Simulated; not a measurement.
# States layer by layer in 1T-MnBr₂ under 2H-NbSe₂

The density of states of 1T-MnBr₂ under 2H-NbSe₂, projected onto the atoms of each layer (PBE+U-D3(BJ), 18 × 18 k-points in the plane). Symbols along the top name the layers, the dashed line is the Fermi level. The brightest or darkest 1 % of values share one colour.

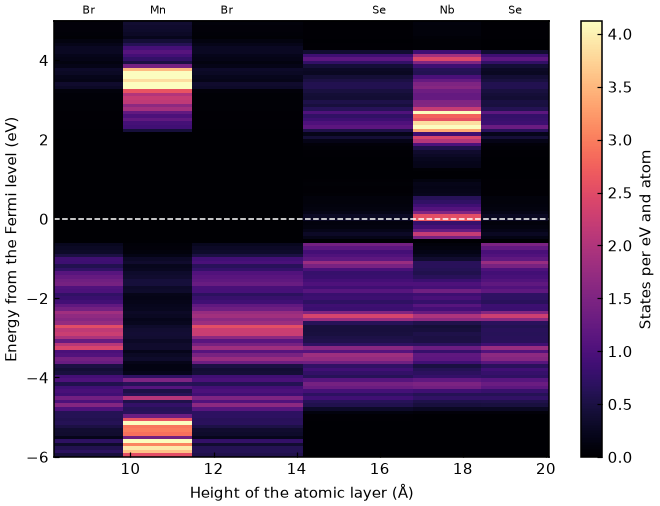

Within 1 eV of the Fermi level the Nb layer at 17.6 Å has the most states, 0.82 per eV and atom, and the Mn layer at 10.7 Å the fewest, 0.02. Both sheets share one cell in the plane, so at least one of them is strained.

Unless a measurement is named, the values are calculated.

Measured cost: 99 s on 4 threads of Arm Neoverse V1, shared host (SCF, bands and DOS, PBE+U-D3(BJ), spin-polarised, MnNbSe2Br2, 6 atoms, k-mesh 18×18×1, cutoff 420 eV).
